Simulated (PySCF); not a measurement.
## Atomic calculation for P

P, configuration 1s2 2s2 2p6 3s1 3p4, multiplicity 4. Computed at this level: unrestricted PW91, aug-cc-pCVTZ-DK plus 1 even-tempered diffuse shell per l, spin-free X2C-1e, Gaussian nucleus (PySCF).

Input:
```python
from pyscf import gto, scf, dft, mp, cc
import basis_set_exchange as bse
mol = gto.M(atom="P 0 0 0", charge=0, spin=3, symmetry="D2h",
            basis=gto.basis.parse(bse.get_basis("aug-cc-pCVTZ-DK", elements=["P"], fmt="nwchem", augment_diffuse=1)),
            nucmod="G")
mf = dft.UKS(mol, xc="PW91,PW91").sfx2c1e()
mf.irrep_nelec = {'Ag': (3, 2), 'B1u': (2, 1), 'B2u': (2, 2), 'B3u': (2, 1)}
mf.kernel()
```

The script is an equivalent of what the driver set up; the driver started from orbitals of its own, so the log can be shorter than this script's would be, and it computed the properties (radii, ⟨L²⟩, response) afterwards. It held the occupations shell by shell, which the script's counts by irreducible representation don't always enforce.

Hardware: 1 CPU thread, shared host.

Output (extracts):
```
damping factor = 0
level_shift factor = 0
DIIS = <class 'pyscf.scf.diis.CDIIS'>
diis_start_cycle = 1
diis_space = 10
diis_damp = 0
SCF conv_tol = 1e-09
SCF conv_tol_grad = None
number electrons alpha = 9  beta = 6
XC functionals = PW91,PW91
    J. P. Perdew. In P. Ziesche and H. Eschrig, editors, Proceedings of the 75. WE-Heraeus-Seminar and 21st Annual International Symposium on Electronic Structure of Solids, 11. Berlin, 1991. Akademie Verlag.
    J. P. Perdew, J. A. Chevary, S. H. Vosko, K. A. Jackson, M. R. Pederson, D. J. Singh, and C. Fiolhais.,  Phys. Rev. B 46, 6671 (1992)
    J. P. Perdew, J. A. Chevary, S. H. Vosko, K. A. Jackson, M. R. Pederson, D. J. Singh, and C. Fiolhais.,  Phys. Rev. B 48, 4978 (1993)
    J. P. Perdew. In P. Ziesche and H. Eschrig, editors, Proceedings of the 75. WE-Heraeus-Seminar and 21st Annual International Symposium on Electronic Structure of Solids, 11. Berlin, 1991. Akademie Verlag.
    J. P. Perdew, J. A. Chevary, S. H. Vosko, K. A. Jackson, M. R. Pederson, D. J. Singh, and C. Fiolhais.,  Phys. Rev. B 46, 6671 (1992)
    J. P. Perdew, J. A. Chevary, S. H. Vosko, K. A. Jackson, M. R. Pederson, D. J. Singh, and C. Fiolhais.,  Phys. Rev. B 48, 4978 (1993)
cycle= 1 E= -341.788706610512  delta_E= -0.0156  |g|= 0.0245  |ddm|= 0.363
cycle= 2 E= -341.789061786691  delta_E= -0.000355  |g|= 0.02  |ddm|= 0.155
cycle= 3 E= -341.7892887503  delta_E= -0.000227  |g|= 0.00277  |ddm|= 0.0479
cycle= 4 E= -341.789290479382  delta_E= -1.73e-06  |g|= 0.000793  |ddm|= 0.00682
cycle= 5 E= -341.789291055101  delta_E= -5.76e-07  |g|= 3.84e-05  |ddm|= 0.00326
cycle= 6 E= -341.789291056675  delta_E= -1.57e-09  |g|= 2.7e-06  |ddm|= 0.000226
cycle= 7 E= -341.789291056683  delta_E= -7.5e-12  |g|= 2.79e-07  |ddm|= 9.41e-06
converged SCF energy = -341.789291056683  <S^2> = 3.7573689  2S+1 = 4.0036828
```

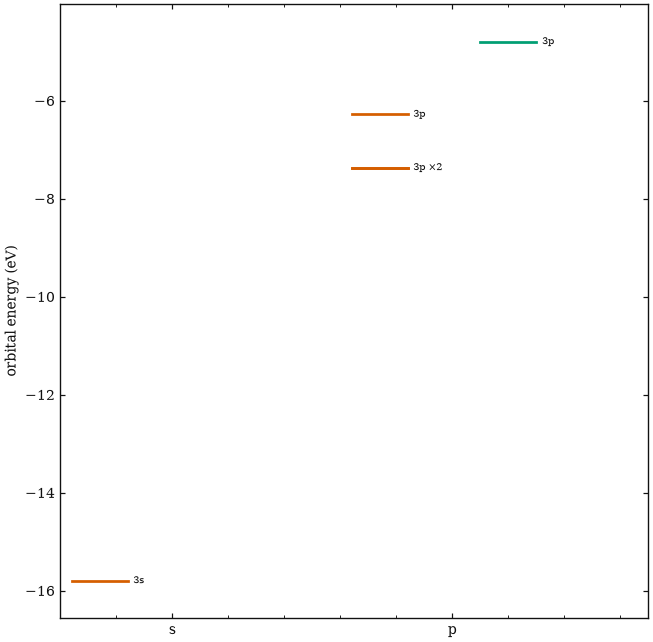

*Orbital energies of the mean field, from the top down to −15.8 eV, by angular momentum, α spin at the left of each column and β at the right; ×n counts the orbitals under one label. Empty levels that the record names by l alone aren't drawn.*

The highest filled orbital is 3p β at −4.79 eV, the lowest empty one s β at −12.5 eV.

Key numbers:

| quantity | value |
| --- | --- |
| outcome | converged |
| total energy | −341.789291 hartree |
| ⟨S²⟩ | 3.757 |
| ⟨L²⟩ | 2.02 |
| SCF iterations | 7 |
| CPU time | 1.9 s (integrals apart) |

Remarks:

The driver held the occupations shell by shell, and empty s levels lie below the filled 3p. This is not the ground configuration of the species.
